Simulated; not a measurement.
# Ga3As: candidate structures

2 trial structures of Ga3As are relaxed, then compared.

Computed with an electronic-structure code (DFT PBE, scalar-relativistic, plane waves, PAW, unless a step's input says otherwise).

1 further run of the same task is left out (it didn't finish).

### 1 The structure to begin with

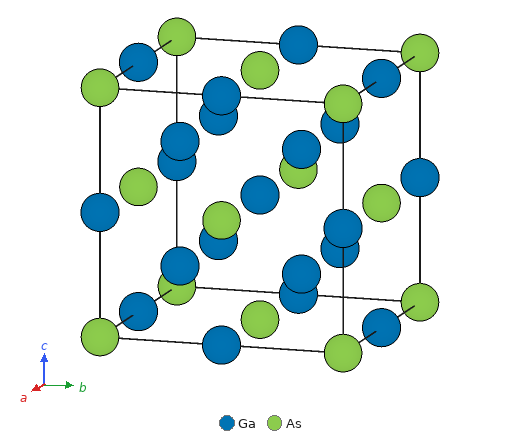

Start, viewed slightly off an axis; gallium blue, arsenic green. Atoms on the faces are drawn again on the opposite ones. The cell drawn here is the conventional one.

As a file:

```cif
data_structure
_symmetry_space_group_name_H-M 'P 1'
_symmetry_Int_Tables_number 1
_cell_length_a 4.9479
_cell_length_b 4.9479
_cell_length_c 4.9479
_cell_angle_alpha 60.000
_cell_angle_beta 60.000
_cell_angle_gamma 60.000
_cell_volume 85.65
loop_
_atom_site_label
_atom_site_type_symbol
_atom_site_fract_x
_atom_site_fract_y
_atom_site_fract_z
_atom_site_occupancy
Ga1 Ga 0.50000 0.50000 0.50000 1
Ga2 Ga 0.25000 0.25000 0.25000 1
Ga3 Ga 0.75000 0.75000 0.75000 1
As1 As 0.00000 0.00000 0.00000 1
```

This is candidate A: anti-BiF3 (D0_3) type (Fm-3m, No. 225).

### 2 Probe: one point at the start (candidate A)

input.yaml reads:

```yaml
crystal:
  lattice:
    - [0.0, 3.4986789757, 3.4986789757]
    - [3.4986789757, 0.0, 3.4986789757]
    - [3.4986789757, 3.4986789757, 0.0]
  atoms:
    - { symbol: Ga, position: [0.5, 0.5, 0.5] }
    - { symbol: Ga, position: [0.25, 0.25, 0.25] }
    - { symbol: Ga, position: [0.75, 0.75, 0.75] }
    - { symbol: As, position: [0.0, 0.0, 0.0] }
basis:
  ecutwfc: 420
kpoints:
  mp_grid: { grid: [4, 4, 4] }
hamiltonian:
  xc: pbe
scf:
  occupations: { method: gaussian, width: 0.1 }
  lower_state_search: "off"
output:
  forces: true
  stress: true
  eigenvalues: true
```

Command:

```bash
dft run input.yaml --threads 1 --pin off --max-ram 2560MiB --backend cpu --events-out ev --progress --plain --runs-dir out
```

What it wrote, cut to the lines that bear on the results:

```text
[...]
SCF converged after 6 iterations
Free energy (F): -16204.647957 eV
[...]
E sigma→0 (E₀):  -16204.643321 eV
Entropy (-TS):   -0.009273 eV (-2.318 meV/atom)
Fermi energy:    8.376876 eV
[...]
--- Forces (eV/Å), atoms counted from 1 ---
  atom   1  Ga     0.00000000    -0.00000000    -0.00000000
  atom   2  Ga     0.00000000     0.00000000     0.00000000
  atom   3  Ga     0.00000000    -0.00000000     0.00000000
  atom   4  As     0.00000000    -0.00000000     0.00000000
[...]
--- Stress (GPa, compression-positive) ---
       -1.279693       0.000000       0.000000
       -0.000000      -1.279693      -0.000000
        0.000000      -0.000000      -1.279693
  P = ⅓ Tr σ = -1.2797 GPa (-12.797 kbar)
--- Band table (eV; the first three rows and the last of 8) ---
[...]
```

Run time: 0.98 s. Hardware: 1 thread of Intel Xeon 6975P-C (Granite Rapids), shared host; peak memory 0.37 GiB.

The probe gives pressure -1.3 GPa, largest force 0.00 eV/Å, gap on this mesh none (metal). By this gap the next run takes a mesh of 12×12×12.

### 3 Relaxing cell and atoms (candidate A)

input.yaml, as its differences from that of step 2:

```diff
@@ -13,3 +13,3 @@
 kpoints:
-  mp_grid: { grid: [4, 4, 4] }
+  mp_grid: { grid: [12, 12, 12] }
 hamiltonian:
@@ -18,3 +18,2 @@
   occupations: { method: gaussian, width: 0.1 }
-  lower_state_search: "off"
 output:
@@ -23 +22,6 @@
   eigenvalues: true
+relax:
+  adjacent_minimum: "off"
+  f_tol: 0.01
+  max_steps: 80
+  cell: { stress_tol: 0.05 }
```

Command:

```bash
dft run input.yaml --threads 1 --pin off --max-ram 2560MiB --backend cpu --events-out ev --progress --plain --runs-dir out
```

What it wrote:

```text
Warning: RAYON_NUM_THREADS=1 ignored (pool sized by the plan → 1); use --threads N
Engine: dft, x86_64-unknown-linux-gnu
Pseudopotentials: kind: paw
Pseudopotential: Ga, paw, valence charge 13, recommended cutoff 420 eV (normal), Ga.paw
Pseudopotential: As, paw, valence charge 15, recommended cutoff 420 eV (normal), As.paw
Functional definition: PBE
  parameter kappa = 0.804
  parameter beta = 0.06672455060314922
  exchange = pbe_x(kappa = kappa, mu = beta*pi^2/3)
  correlation = pbe_c(beta = beta)
Crystal: 4 atoms, lattice volume = 85.653 Å³
Basis set: ecut = 420 eV, 1687 PW (Γ), exchange–correlation on 72×72×72 points (8 copies of the dense FFT grid, shifted against one another)
Bands: 33, of which v1, the nominal top of the filled ones, is band 27 counted from 1 (26 counted from 0)
Symmetry: 48 space group operations
Space group: Fm-3m (ITA 225), of the structure as read, at distance tolerance 4.4e-5 Å
k-points: 72 of 1728
Non-local potential: Ga, projectors of the file, l = 0: 2, l = 1: 2, l = 2: 3, l = 3: 1
Non-local potential: As, projectors of the file, l = 0: 2, l = 1: 2, l = 2: 3, l = 3: 1
PAW form: soft (Blöchl's): semilocal exchange-correlation on the pseudo side does not see the compensation charge
PAW one-centre angular grid: Ga, 590 points (default); XC on 64 Gauss nodes
PAW one-centre angular grid: As, 590 points (default); XC on 64 Gauss nodes
Initial density: superposition of atomic densities (neutral atoms: chi_scale 0, normalization atom), corrected by the library's trained network
Initial wavefunctions: pseudopotential atomic-orbital guess
Functional: x = pbe(κ = 0.804, μ = 0.2195149727645171), c = pbe(β = 0.06672455060314922)
SCF iter   1: F=—  HF=-16204.683683 eV  |F-HF|=—  |Δ(HF+E_count)|=         —  Δρ=1.64e-3  dr2=2.79e-3  ethr=1.77e-3  ⟨swp⟩=5.9  Hψ=9186  notcnv=0
preconditioner: auto → Kerker (q_TF=auto, 2.526 Å⁻¹)  [metal: Δε(μ)=0.027 eV  Ē_g=14.499 eV  σ=0.100 eV  W_gap=0.15  n_scr=14 (ndim 8)  ℏωp=26.6 eV  f_vac=0.000  D(μ)=3.41/eV (n_scr^D=26)]
SCF iter   2: F=—  HF=-16204.682092 eV  |F-HF|=—  |Δ(HF+E_count)|=   1.59e-3  Δρ=8.86e-4  dr2=1.13e-3  ethr=5.16e-6  ⟨swp⟩=1.4  Hψ=3001  notcnv=0
SCF iter   3: F=—  HF=-16204.682039 eV  |F-HF|=—  |Δ(HF+E_count)|=   5.25e-5  Δρ=4.79e-4  dr2=1.25e-4  ethr=2.09e-6  ⟨swp⟩=2.0  Hψ=3894  notcnv=0
SCF iter   4: F=—  HF=-16204.681880 eV  |F-HF|=—  |Δ(HF+E_count)|=   1.59e-4  Δρ=1.49e-4  dr2=2.18e-5  ethr=2.32e-7  ⟨swp⟩=2.0  Hψ=3836  notcnv=0
SCF iter   5: F=—  HF=-16204.681879 eV  |F-HF|=—  |Δ(HF+E_count)|=   9.17e-7  Δρ=7.70e-5  dr2=2.75e-6  ethr=4.03e-8  ⟨swp⟩=2.0  Hψ=4252  notcnv=0
SCF iter   6: F=—  HF=-16204.681875 eV  |F-HF|=—  |Δ(HF+E_count)|=   3.96e-6  Δρ=3.66e-5  dr2=5.90e-7  ethr=5.10e-9  ⟨swp⟩=2.0  Hψ=4241  notcnv=0
SCF iter   7: F=-16204.681875 eV  HF=-16204.681875 eV  |F-HF|=1.16e-8  |Δ(HF+E_count)|=   4.93e-7  Δρ=7.63e-6  dr2=2.74e-8  ethr=1.85e-10  ⟨swp⟩=5.6  Hψ=11776  notcnv=0
SCF 1 converged in 7 iterations: F = -16204.681875 eV  dr2 = 2.74e-8
relax step   1: F+E_penalty+E_count = -16204.68187499 eV  Δ(F+E_penalty+E_count) = +0.000e0 eV  max|allowed force component| = 2.313e-18 eV/Å  Δτ_max = 0.0000 Å  P = -3.531 GPa  Ω = 85.653 Å³  (7 SCF iters, dr2 threshold 1.00e-7 eV, accepted)
Crystal: 4 atoms, lattice volume = 78.679 Å³
Basis set: ecut = 420 eV, 1471 PW (Γ), exchange–correlation on 72×72×72 points (8 copies of the dense FFT grid, shifted against one another)
Initial density: handed on by an earlier stage of this run
Initial wavefunctions: those handed on with the density
iter 1 solved again at ethr=3.73e-5 eV; its pass at ethr=3.10e-3 eV (dr2=2.01e-2 eV) is discarded
SCF iter   1: F=—  HF=-16204.784687 eV  |F-HF|=—  |Δ(HF+E_count)|=         —  Δρ=3.45e-3  dr2=2.01e-2  ethr=3.73e-5  ⟨swp⟩=1.0  Hψ=11352  notcnv=0
preconditioner: auto → Kerker (q_TF=auto, 2.562 Å⁻¹)  [metal: Δε(μ)=0.013 eV  Ē_g=14.784 eV  σ=0.100 eV  W_gap=0.07  n_scr=14 (ndim 8)  ℏωp=27.8 eV  f_vac=0.000  D(μ)=2.60/eV (n_scr^D=14)]
SCF iter   2: F=—  HF=-16204.780936 eV  |F-HF|=—  |Δ(HF+E_count)|=   3.75e-3  Δρ=1.96e-3  dr2=6.11e-3  ethr=3.72e-5  ⟨swp⟩=1.3  Hψ=2403  notcnv=0
SCF iter   3: F=—  HF=-16204.779469 eV  |F-HF|=—  |Δ(HF+E_count)|=   1.47e-3  Δρ=4.72e-4  dr2=2.31e-4  ethr=1.13e-5  ⟨swp⟩=2.0  Hψ=4211  notcnv=0
SCF iter   4: F=—  HF=-16204.779349 eV  |F-HF|=—  |Δ(HF+E_count)|=   1.20e-4  Δρ=2.25e-4  dr2=2.35e-5  ethr=4.28e-7  ⟨swp⟩=2.0  Hψ=4338  notcnv=0
SCF iter   5: F=—  HF=-16204.779351 eV  |F-HF|=—  |Δ(HF+E_count)|=   2.10e-6  Δρ=6.54e-5  dr2=3.20e-6  ethr=4.35e-8  ⟨swp⟩=2.1  Hψ=4089  notcnv=0
SCF iter   6: F=-16204.779348 eV  HF=-16204.779348 eV  |F-HF|=1.48e-7  |Δ(HF+E_count)|=   2.97e-6  Δρ=2.19e-5  dr2=3.55e-7  ethr=7.41e-10  ⟨swp⟩=3.1  Hψ=10743  notcnv=0
SCF 2 converged in 6 iterations: F = -16204.779348 eV  dr2 = 3.55e-7
relax step   2: F+E_penalty+E_count = -16204.77934768 eV  Δ(F+E_penalty+E_count) = -9.747e-2 eV  max|allowed force component| = 1.035e-16 eV/Å  Δτ_max = 0.0000 Å  P = -0.552 GPa  Ω = 78.679 Å³  energy of the carried Pulay correction = +1.645e-3 eV  (6 SCF iters, dr2 threshold 4.00e-7 eV, accepted)
Crystal: 4 atoms, lattice volume = 77.509 Å³
Basis set: ecut = 420 eV, 1459 PW (Γ), exchange–correlation on 72×72×72 points (8 copies of the dense FFT grid, shifted against one another)
iter 1 solved again at ethr=9.13e-7 eV; its pass at ethr=3.10e-3 eV (dr2=4.93e-4 eV) is discarded
SCF iter   1: F=—  HF=-16204.781265 eV  |F-HF|=—  |Δ(HF+E_count)|=         —  Δρ=5.72e-4  dr2=5.16e-4  ethr=9.13e-7  ⟨swp⟩=2.0  Hψ=10980  notcnv=0
preconditioner: auto → Kerker (q_TF=auto, 2.569 Å⁻¹)  [metal: Δε(μ)=0.020 eV  Ē_g=14.837 eV  σ=0.100 eV  W_gap=0.11  n_scr=14 (ndim 8)  ℏωp=28.0 eV  f_vac=0.000  D(μ)=2.52/eV (n_scr^D=14)]
SCF iter   2: F=—  HF=-16204.781168 eV  |F-HF|=—  |Δ(HF+E_count)|=   9.67e-5  Δρ=3.30e-4  dr2=1.62e-4  ethr=9.13e-7  ⟨swp⟩=1.3  Hψ=2413  notcnv=0
SCF iter   3: F=—  HF=-16204.781131 eV  |F-HF|=—  |Δ(HF+E_count)|=   3.77e-5  Δρ=7.85e-5  dr2=6.25e-6  ethr=3.00e-7  ⟨swp⟩=2.0  Hψ=4211  notcnv=0
SCF iter   4: F=—  HF=-16204.781127 eV  |F-HF|=—  |Δ(HF+E_count)|=   3.44e-6  Δρ=3.83e-5  dr2=6.91e-7  ethr=1.16e-8  ⟨swp⟩=2.0  Hψ=4337  notcnv=0
SCF iter   5: F=-16204.781127 eV  HF=-16204.781127 eV  |F-HF|=2.37e-7  |Δ(HF+E_count)|=   3.92e-8  Δρ=1.06e-5  dr2=8.42e-8  ethr=7.41e-10  ⟨swp⟩=5.1  Hψ=10299  notcnv=0
SCF 3 converged in 5 iterations: F = -16204.781127 eV  dr2 = 8.42e-8
relax step   3: F+E_penalty+E_count = -16204.78112690 eV  Δ(F+E_penalty+E_count) = -1.779e-3 eV  max|allowed force component| = 1.318e-16 eV/Å  Δτ_max = 0.0000 Å  P = +0.156 GPa  Ω = 77.509 Å³  energy of the carried Pulay correction = +1.934e-3 eV  (5 SCF iters, dr2 threshold 4.00e-7 eV, accepted)
Crystal: 4 atoms, lattice volume = 77.753 Å³
iter 1 solved again at ethr=4.17e-8 eV; its pass at ethr=3.10e-3 eV (dr2=2.25e-5 eV) is discarded
SCF iter   1: F=—  HF=-16204.781193 eV  |F-HF|=—  |Δ(HF+E_count)|=         —  Δρ=1.19e-4  dr2=2.24e-5  ethr=4.17e-8  ⟨swp⟩=2.0  Hψ=10891  notcnv=0
preconditioner: auto → Kerker (q_TF=auto, 2.567 Å⁻¹)  [metal: Δε(μ)=0.013 eV  Ē_g=14.827 eV  σ=0.100 eV  W_gap=0.07  n_scr=14 (ndim 8)  ℏωp=27.9 eV  f_vac=0.000  D(μ)=2.53/eV (n_scr^D=14)]
SCF iter   2: F=—  HF=-16204.781188 eV  |F-HF|=—  |Δ(HF+E_count)|=   4.27e-6  Δρ=6.59e-5  dr2=6.60e-6  ethr=4.14e-8  ⟨swp⟩=1.4  Hψ=2418  notcnv=0
SCF iter   3: F=—  HF=-16204.781187 eV  |F-HF|=—  |Δ(HF+E_count)|=   1.60e-6  Δρ=1.77e-5  dr2=3.37e-7  ethr=1.22e-8  ⟨swp⟩=2.0  Hψ=4155  notcnv=0
SCF iter   4: F=-16204.781187 eV  HF=-16204.781187 eV  |F-HF|=9.18e-9  |Δ(HF+E_count)|=   2.02e-7  Δρ=7.78e-6  dr2=2.99e-8  ethr=1.12e-10  ⟨swp⟩=5.5  Hψ=10633  notcnv=0
SCF 4 converged in 4 iterations: F = -16204.781187 eV  dr2 = 2.99e-8
relax step   4: F+E_penalty+E_count = -16204.78118657 eV  Δ(F+E_penalty+E_count) = -5.967e-5 eV  max|allowed force component| = 8.153e-17 eV/Å  Δτ_max = 0.0000 Å  P = +0.003 GPa  Ω = 77.753 Å³  energy of the carried Pulay correction = +1.874e-3 eV  (4 SCF iters, dr2 threshold 6.06e-8 eV, accepted)
Initial wavefunctions: pseudopotential atomic-orbital guess (no wavefunctions were taken with the density)
iter 1 solved again at ethr=9.52e-9 eV; its pass at ethr=3.10e-3 eV (dr2=5.14e-6 eV) is discarded
SCF iter   1: F=—  HF=-16204.779178 eV  |F-HF|=—  |Δ(HF+E_count)|=         —  Δρ=1.13e-4  dr2=3.57e-6  ethr=9.52e-9  ⟨swp⟩=3.0  Hψ=15154  notcnv=0
SCF iter   2: F=—  HF=-16204.779177 eV  |F-HF|=—  |Δ(HF+E_count)|=   4.64e-7  Δρ=1.27e-4  dr2=5.76e-6  ethr=6.61e-9  ⟨swp⟩=2.0  Hψ=4289  notcnv=0
SCF iter   3: F=—  HF=-16204.779177 eV  |F-HF|=—  |Δ(HF+E_count)|=   4.01e-7  Δρ=3.83e-5  dr2=5.63e-7  ethr=6.61e-9  ⟨swp⟩=2.0  Hψ=3913  notcnv=0
SCF iter   4: F=—  HF=-16204.779177 eV  |F-HF|=—  |Δ(HF+E_count)|=   5.69e-7  Δρ=6.24e-6  dr2=3.48e-8  ethr=1.04e-9  ⟨swp⟩=2.0  Hψ=3964  notcnv=0
SCF iter   5: F=—  HF=-16204.779177 eV  |F-HF|=—  |Δ(HF+E_count)|=   3.61e-8  Δρ=3.01e-6  dr2=4.97e-9  ethr=6.44e-11  ⟨swp⟩=2.0  Hψ=4337  notcnv=0
SCF iter   6: F=—  HF=-16204.779177 eV  |F-HF|=—  |Δ(HF+E_count)|=   3.26e-9  Δρ=8.97e-7  dr2=4.76e-10  ethr=9.20e-12  ⟨swp⟩=2.0  Hψ=4332  notcnv=0
SCF iter   7: F=-16204.779177 eV  HF=-16204.779177 eV  |F-HF|=1.46e-11  |Δ(HF+E_count)|=  1.09e-11  Δρ=1.83e-7  dr2=2.30e-11  ethr=1.00e-12  ⟨swp⟩=3.0  Hψ=10032  notcnv=0
SCF 5 converged in 7 iterations: F = -16204.779177 eV  dr2 = 2.30e-11
relax step   5: F+E_penalty+E_count = -16204.77917692 eV  Δ(F+E_penalty+E_count) = +2.010e-3 eV  max|allowed force component| = 9.136e-17 eV/Å  Δτ_max = 0.0000 Å  P = +0.005 GPa  Ω = 77.753 Å³  stress off target by 4.50e-3 GPa  SCF on the basis re-selected at this cell (its energy is not comparable with the rows above)  (7 SCF iters)
basis re-selected at this cell: Δ(F+E_penalty+E_count) = +2.010e-3 eV, ΔP = +0.002 GPa vs the last step (what re-selecting the basis moved, of the pressure what is left beyond the Pulay correction that the steps carried, after the strain that the cell walked since its last selection, with what the two solves' SCF thresholds leave and, on support functions, any second-order correction that the steps lacked; it is no measure of the basis error at this ecutwfc). This SCF's stress stands 4.50e-3 GPa from its target on what of the cell is left free (relax.cell.stress_tol is 5.00e-2 GPa) and its largest allowed force component is 9.14e-17 eV/Å (relax.f_tol is 1.00e-2 eV/Å): within both
SCF converged after 7 iterations
Free energy (F): -16204.779177 eV
Harris-Foulkes:  -16204.779177 eV  (|F-HF|=1.46e-11)
Internal energy: -16204.766518 eV  (E = F + TS)
E sigma→0 (E₀):  -16204.772847 eV
Entropy (-TS):   -0.012659 eV (-3.165 meV/atom)
Fermi energy:    10.130052 eV
--- Per-component energies (eV) ---
  E_band       = -331.762961
  E_kinetic    = 444.859894
  E_local      = -6897.851021  (includes V_loc(G=0)·N_el)
  E_nonlocal   = 594.796645
  E_hartree    = 3380.322556
  E_xc         = -287.272982
  E_vxc        = -253.272224  (∫ρ·V_xc dr)
  E_paw        = -7789.363338  (= ΣΔE_a)
  E_vpaw       = -980.941312  (= ΣTr[D̂ρ^β])
  E_aug_tail   = -0.000336  (compensation charges beyond the density's cutoff)
  E_ewald      = -5650.257936
  E_smearing   = -0.012659  (= −TS)
  E_closure    = 0.000000  (closes the sum)
  Σ components = -16204.779177   (vs F -16204.779177, Δ=0.00e0)
--- Forces (eV/Å), atoms counted from 1 ---
  atom   1  Ga     0.00000000    -0.00000000     0.00000000
  atom   2  Ga    -0.00000000    -0.00000000    -0.00000000
  atom   3  Ga     0.00000000     0.00000000     0.00000000
  atom   4  As     0.00000000    -0.00000000     0.00000000
  max |Σ_I F_I| component: 1.39e-17 eV/Å
--- Stress (GPa, compression-positive) ---
        0.004502      -0.000000      -0.000000
       -0.000000       0.004502      -0.000000
       -0.000000      -0.000000       0.004502
  P = ⅓ Tr σ = 0.0045 GPa (0.045 kbar)
--- Band table (eV; the first three rows and the last of 72) ---
  k-point 0: bands = ["-25.8986", "-25.8986", "-25.8986", "-25.8964", "-25.8964", "-4.9133", "-4.9133", "-4.8841", "-4.8841", "-4.8841", "-4.8297", "-4.8297", "-4.8297", "-4.7223", "-4.7223", "-4.6970", "-4.6970", "-4.6862", "-4.6862", "-4.6862", "-2.5151", "3.8495", "7.6024", "8.0287", "8.0287", "8.0287", "9.7793", "9.7793", "9.7793", "10.2756", "11.1222", "11.1222", "11.1222"]
  k-point 1: bands = ["-25.8986", "-25.8986", "-25.8986", "-25.8964", "-25.8964", "-4.9107", "-4.9107", "-4.8906", "-4.8875", "-4.8875", "-4.8253", "-4.8253", "-4.8197", "-4.7230", "-4.7230", "-4.7015", "-4.7015", "-4.6916", "-4.6839", "-4.6839", "-2.4594", "3.7318", "7.1685", "7.9278", "7.9278", "8.0349", "9.5422", "9.9093", "9.9093", "10.5655", "11.0270", "11.0270", "12.0124"]
  k-point 2: bands = ["-25.8986", "-25.8986", "-25.8986", "-25.8964", "-25.8964", "-4.9039", "-4.9039", "-4.9017", "-4.8941", "-4.8941", "-4.8150", "-4.8150", "-4.7981", "-4.7257", "-4.7257", "-4.7104", "-4.7104", "-4.7075", "-4.6808", "-4.6808", "-2.2954", "3.3847", "6.3344", "7.7250", "7.7250", "8.4537", "8.7417", "9.9493", "9.9493", "11.1196", "11.1196", "11.8921", "13.4282"]
  k-point 71: bands = ["-25.8986", "-25.8986", "-25.8985", "-25.8964", "-25.8963", "-4.9173", "-4.9105", "-4.9105", "-4.9069", "-4.8441", "-4.7969", "-4.7969", "-4.7739", "-4.7579", "-4.7483", "-4.7350", "-4.7350", "-4.6955", "-4.6955", "-4.6545", "-0.7873", "2.9856", "2.9856", "3.1511", "8.4254", "8.8198", "9.3828", "9.3828", "13.4510", "13.4510", "15.4072", "15.7950", "16.2582"]
--- Relaxed structure (4 steps of the walk, 4 accepted, 1 SCFs on fresh bases) ---
  F+E_penalty+E_count = -16204.77917692 eV   max|allowed force component| = 9.136e-17 eV/Å   (the final SCF, on the basis selected at the relaxed cell)
  cell:  # Å, volume = 77.7528 Å³
    - [-3.821529379843021e-35, 3.387625313187366, 3.387625313187366]
    - [3.387625313187366, 9.872283349252337e-34, 3.387625313187366]
    - [3.387625313187366, 3.387625313187366, 1.2674737931827778e-33]
  atoms:
    - { symbol: Ga, position: [0.5, 0.5, 0.5] }
    - { symbol: Ga, position: [0.25, 0.25, 0.25] }
    - { symbol: Ga, position: [0.7500000000000001, 0.7500000000000001, 0.7500000000000001] }
    - { symbol: As, position: [-3.4943059362186834e-34, 2.811231439212677e-34, 4.187952677538265e-34] }
```

Wall time 27 s (1 thread of Intel Xeon 6975P-C (Granite Rapids), shared host); peak memory 0.5 GiB.

The steps of the relaxation:

```csv
step,E - E(step 1) (eV/cell),largest force component (eV/Å),pressure (GPa),volume (Å³)
1,0.0000,0.0000,-3.53,85.65
2,-0.0975,0.0000,-0.55,78.68
3,-0.0993,0.0000,0.16,77.51
4,-0.0993,0.0000,0.00,77.75
5,-0.0973,0.0000,0.00,77.75
```

Step 1 is the start. Step 5 repeats the geometry before it on a plane-wave basis chosen anew for that cell, so its energy need not be comparable with the rows above.

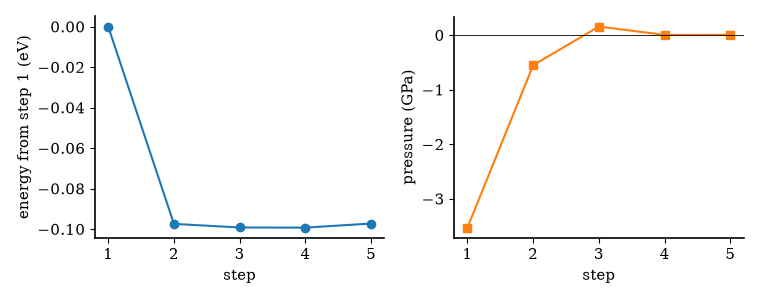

Energy and pressure along the relaxation.

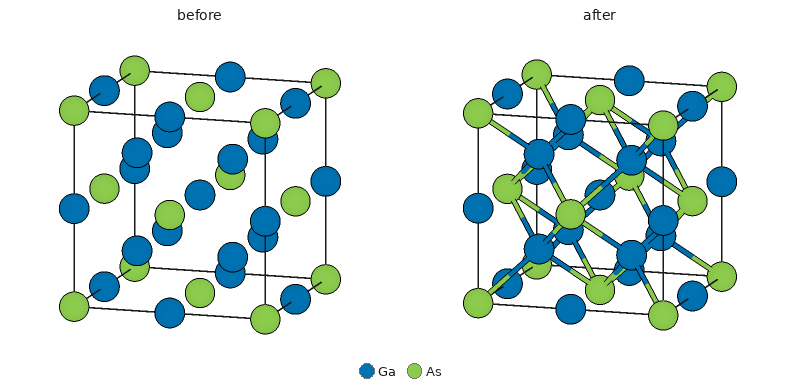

Before and after, at one scale.

Lengths and angles in the start's conventional setting:

|  | before | after | change |
| --- | --- | --- | --- |
| a (Å) | 6.997 | 6.775 | -3.2 % |
| b (Å) | 6.997 | 6.775 | -3.2 % |
| c (Å) | 6.997 | 6.775 | -3.2 % |
| volume (Å³/atom) | 21.41 | 19.44 | -9.2 % |
| shortest distance (Å) | 3.030 | 2.934 | -3.2 % |
| space group (0.01 Å) | Fm-3m | Fm-3m | same |

The run keeps the 48 symmetry operations of the start, so it could not have lowered the symmetry.

### 4 Second relaxation (candidate A)

input.yaml, as its differences from that of step 3:

```diff
@@ -2,5 +2,5 @@
   lattice:
-    - [0.0, 3.4986789757, 3.4986789757]
-    - [3.4986789757, 0.0, 3.4986789757]
-    - [3.4986789757, 3.4986789757, 0.0]
+    - [0.0, 3.3876253132, 3.3876253132]
+    - [3.3876253132, 0.0, 3.3876253132]
+    - [3.3876253132, 3.3876253132, 0.0]
   atoms:
```

Command:

```bash
dft run input.yaml --threads 1 --pin off --max-ram 2560MiB --backend cpu --events-out ev --progress --plain --runs-dir out
```

What it wrote, cut to the lines that bear on the results:

```text
Warning: RAYON_NUM_THREADS=1 ignored (pool sized by the plan → 1); use --threads N
[...]
Pseudopotentials: kind: paw
Pseudopotential: Ga, paw, valence charge 13, recommended cutoff 420 eV (normal), Ga.paw
Pseudopotential: As, paw, valence charge 15, recommended cutoff 420 eV (normal), As.paw
Functional definition: PBE
[...]
Crystal: 4 atoms, lattice volume = 77.753 Å³
[...]
  F+E_penalty+E_count = -16204.77917692 eV   max|allowed force component| = 3.469e-18 eV/Å   (the final SCF, on the basis selected at the relaxed cell)
  cell:  # Å, volume = 77.7528 Å³
    - [0.0, 3.3876253132, 3.3876253132]
    - [3.3876253132, 0.0, 3.3876253132]
    - [3.3876253132, 3.3876253132, 0.0]
  atoms:
    - { symbol: Ga, position: [0.5, 0.5, 0.5] }
    - { symbol: Ga, position: [0.25, 0.25, 0.25] }
    - { symbol: Ga, position: [0.75, 0.75, 0.75] }
    - { symbol: As, position: [0.0, 0.0, 0.0] }
```

It took 11 s on 1 thread of Intel Xeon 6975P-C (Granite Rapids), shared host; peak memory 0.48 GiB.

Relaxation path:

```csv
step,E - E(step 1) (eV/cell),largest force component (eV/Å),pressure (GPa),volume (Å³)
1,0.0000,0.0000,0.00,77.75
2,0.0000,0.0000,0.00,77.75
```

Step 1 is the start. Step 2 repeats the geometry before it on a plane-wave basis chosen anew for that cell, so its energy need not be comparable with the rows above.

Lengths and angles in the start's conventional setting:

|  | before | after | change |
| --- | --- | --- | --- |
| a (Å) | 6.775 | 6.775 | 0.0 % |
| b (Å) | 6.775 | 6.775 | 0.0 % |
| c (Å) | 6.775 | 6.775 | 0.0 % |
| volume (Å³/atom) | 19.44 | 19.44 | 0.0 % |
| shortest distance (Å) | 2.934 | 2.934 | 0.0 % |
| space group (0.01 Å) | Fm-3m | Fm-3m | same |

The run keeps the 48 symmetry operations of the start, so it could not have lowered the symmetry.

[end of part 1 of 3]
